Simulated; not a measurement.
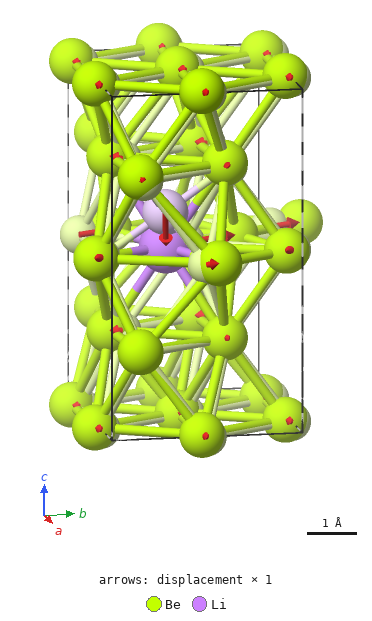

This is a relaxation of a defect cell of composition LiBe$_{16}$. The starting structure is drawn faded, the final one solid; red arrows show the displacements, at their true length.

The picture is a ball-and-stick view of the cell of the calculation (origin shifted), seen slightly off an axis.

It is an interstitial Li in hcp Be. The run was meant to prepare an end point of a later path (interstitial hop) calculation, from a guessed geometry; whether the relaxed structure still is that end point isn't judged here.

These are results of an electronic-structure code, DFT PBE, scalar-relativistic, plane waves, PAW, not measurements. Settings: plane-wave cutoff 420 eV; k-point mesh 5 × 5 × 3; occupations gaussian; smearing width 0.1 eV; no spin polarisation; atoms relaxed in a fixed cell; force threshold 0.03 eV/Å; at most 60 steps.

What happened in the run?

The atom that moves furthest is a Be atom (1.13 Å roughly along [−1 3 0]). By element the largest moves are Be 1.13 Å, Li 0.97 Å. The cell doesn't change. Near-neighbour distances that change, for instance: Be–Be 2.290 → 3.696 Å, Be–Be 2.229 → 3.262 Å, Be–Li 1.670 → 2.627 Å, Be–Be 3.196 → 2.242 Å. New near contacts form: Be–Li (2.75 → 2.00 Å), Be–Li (2.96 → 2.18 Å), Be–Li (2.97 → 2.22 Å). Near contacts open: Be–Li (1.67 → 2.63 Å). Bond angles that change, for instance: Be–Li–Be 93.7° → 178.8°, Be–Li–Be 174.6° → 107.6°, Be–Li–Be 174.8° → 114.8°. After 13 geometry steps the energy has fallen by 4.639 eV per cell of the calculation. Largest force component: 4.1 eV/Å at the start, 0.02 eV/Å at the end. The run took roughly 4 core-minutes on a shared host.

Limits of the set-up: the periodic images lie only 4.0 Å apart, so the values are limited by the cell's size.
